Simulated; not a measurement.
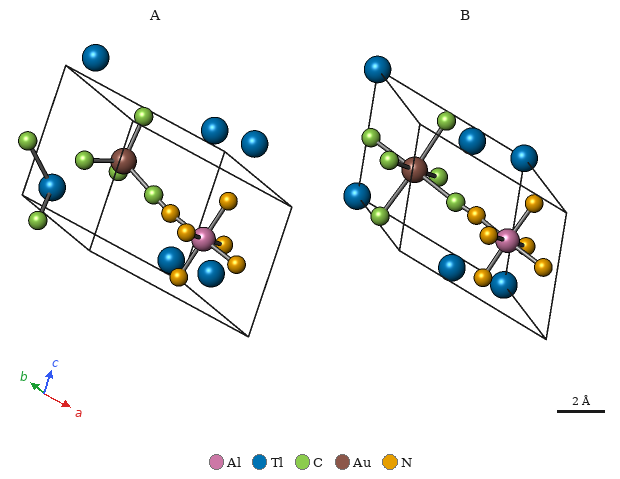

Two geometries of crystalline AlTl$_{2}$AuC$_{6}$N$_{6}$ (a generated structure, set up in P1) (coarse preliminary run), drawn at one scale. One is the start of a relaxation, the other its converged end. The picture is a ball-and-stick view of the cell of the calculation, reduced to other axes (origin shifted), seen slightly off an axis. Lengths and directions refer to the drawn axes.

Computed with DFT PBE, scalar-relativistic, plane waves, PAW. (plane-wave cutoff 420 eV; k-point mesh 2 × 2 × 2; occupations gaussian; smearing width 0.1 eV; no spin polarisation; cell and atoms relaxed; force threshold 0.025 eV/Å; at most 60 steps)

Which one is relaxed?

Answer. Structure A is the relaxed one. Over 26 accepted moves (30 points after the start) the energy falls by 7.286 eV per cell of the calculation. Largest force component: 33 eV/Å at the start, 0.0044 eV/Å at the end. The pressure goes from 4.47 to 0.03 GPa. The line search rejected the trial step at point 16 of the run, counted from 0. The SCF was repeated 3 times at an unchanged geometry on a basis and grid sized afresh for the cell, which shifted the energy by 0.107 eV per cell of the calculation at most. The largest moves relative to the cell, 1.60 Å, are those of Tl atoms. By element the largest moves are Tl 1.60 Å, Au 1.10 Å, C 0.98 Å, N 0.79 Å, Al 0.43 Å. The drawn cell changes as follows: a 7.900 → 8.014 Å (+1.4 %), b 7.913 → 8.015 Å (+1.3 %), c 7.960 → 8.017 Å (+0.7 %), α 119.0° → 118.1°, β 119.5° → 105.8°, γ 90.5° → 104.9°; the volume changes by +8.8 %. Near-neighbour distances that change, for instance: Au–C 2.529 → 4.689 Å, Au–C 2.606 → 4.685 Å, C–Tl 3.961 → 2.768 Å, C–Tl 3.884 → 2.768 Å. Near contacts open, among them: Au–C (2.53 → 4.69 Å). Bond angles that change, for instance: C–Au–C 174.8° → 119.2°, C–Au–C 92.0° → 111.0°, C–Au–C 89.4° → 106.7°. The space group (tolerance 0.01 Å) goes from P1 (No. 1) to Imm2 (No. 44).

Time and hardware: the PBE cell relaxation behind this (16 atoms in its input) needed 2.2 min (wall time) on one thread of AMD EPYC 9R45 (Zen 5), with a peak memory of 0.75 GiB. The command was `dft run input.yaml --threads 1 --pin off --max-ram 2560MiB --backend cpu --events-out ev --progress --plain --runs-dir out`. The host was shared, so the time is rough. The program was a development build.
